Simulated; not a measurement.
```sh
dft run in.yaml --threads 2 --pin off --events-out ev --progress --plain --max-ram 4352MiB
```

```yaml
crystal:
  periodic: [false, false, false]
  atoms:
    - {symbol: C, position_ang: [-0.550096, 0.390968, -0.129754]}
    - {symbol: C, position_ang: [0.358229, -0.580937, -0.022281]}
    - {symbol: Br, position_ang: [1.416121, -1.256002, 2.131908]}
    - {symbol: H, position_ang: [-1.030244, 0.708121, -1.069510]}
    - {symbol: H, position_ang: [2.067811, -1.659657, 3.513181]}
    - {symbol: H, position_ang: [-0.885298, 0.954047, 0.748056]}
    - {symbol: H, position_ang: [0.617217, -1.078512, -0.973773]}
basis:
  gaussian: {orbitals: "def2-TZVPPD.json"}
total_charge: -1
hamiltonian: {xc: {name: wB97M-V}}
```

Describe the molecule in this file.

The species is C2H4Br(-). Judged by distances it falls into 2 fragments: C2H3, HBr. The point group is Cs. All atoms lie on one plane. Coordination: 1 C trigonal planar; 1 C bent.

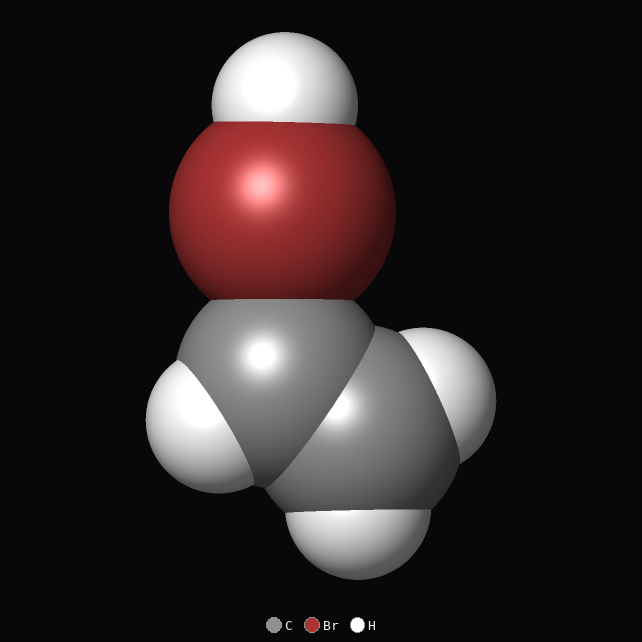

Cost: the wB97M-V/def2-TZVPPD run behind this (7 atoms in its input) took 14 s on 2 threads of Arm Neoverse V1. The host was shared, and the program was a development build.
